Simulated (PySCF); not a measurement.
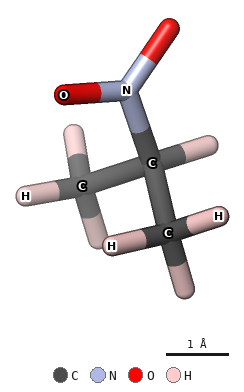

C₃H₇NO₂, before the relaxation. Style: stick. Shown from a free direction.

The start comes from GFN2-xTB. Its atoms were then displaced at random by about 0.01 Å.

Theory: PBE0-D3(BJ)/def2-TZVP geometry optimisation, gas phase in PySCF 2.14.0, density-fitted response routines.

```xyz
13

C    -0.9072   -1.0690    0.0250
C    -0.1735    0.2210   -0.3459
C     1.3157   -0.0130   -0.4149
N    -0.3969    1.2402    0.7089
O    -0.9655    2.2596    0.3618
O    -0.0970    0.9686    1.8352
H    -0.5986   -1.3989    0.9989
H    -1.9840   -0.8544    0.0413
H    -0.7280   -1.8117   -0.6953
H    -0.5433    0.6513   -1.2686
H     1.5494   -0.7772   -1.1374
H     1.7019   -0.3450    0.5706
H     1.8330    0.9117   -0.6901
```

### Where does the relaxation end?

The energy falls by 0.111 eV in 9 geometry steps. The atom that moves furthest after the best rigid fit is O6 (0.069 Å). Largest moves by element: O 0.069 Å, H 0.059 Å, N 0.049 Å, C 0.031 Å. Some distances before and after: C1–H9 1.050 → 1.091 Å, C2–N4 1.484 → 1.510 Å, C3–H12 1.109 → 1.090 Å, C1–H7 1.074 → 1.091 Å. Bond angles that change, for instance: C2–C1–H8 108.0° → 111.4°, N4–C2–H10 106.3° → 103.7°, C1–C2–C3 110.7° → 113.3°. The run took 3.5 min on 1 thread of Intel(R) Xeon(R) Platinum 8488C, on a shared host.

History of the run:

```tsv
step	E − E(0), eV
0	0.0000
1	-0.0952
2	-0.1007
3	-0.1056
4	-0.1072
5	-0.1089
6	-0.1096
7	-0.1109
8	-0.1114
9	-0.1114
```

Final geometry:

```xyz
13

C    -0.9248   -1.0488    0.0319
C    -0.1529    0.2015   -0.3339
C     1.3431   -0.0177   -0.4013
N    -0.4415    1.2593    0.7047
O    -1.0195    2.2565    0.3372
O    -0.0786    1.0354    1.8370
H    -0.5845   -1.4392    0.9917
H    -1.9968   -0.8528    0.0886
H    -0.7561   -1.8079   -0.7337
H    -0.5296    0.6383   -1.2580
H     1.5598   -0.7511   -1.1798
H     1.7164   -0.3964    0.5507
H     1.8706    0.9060   -0.6455
```

After the run, drawn alike:

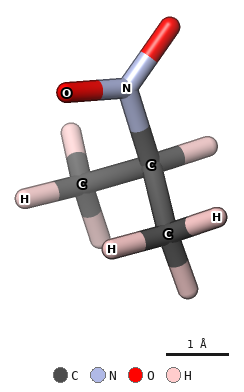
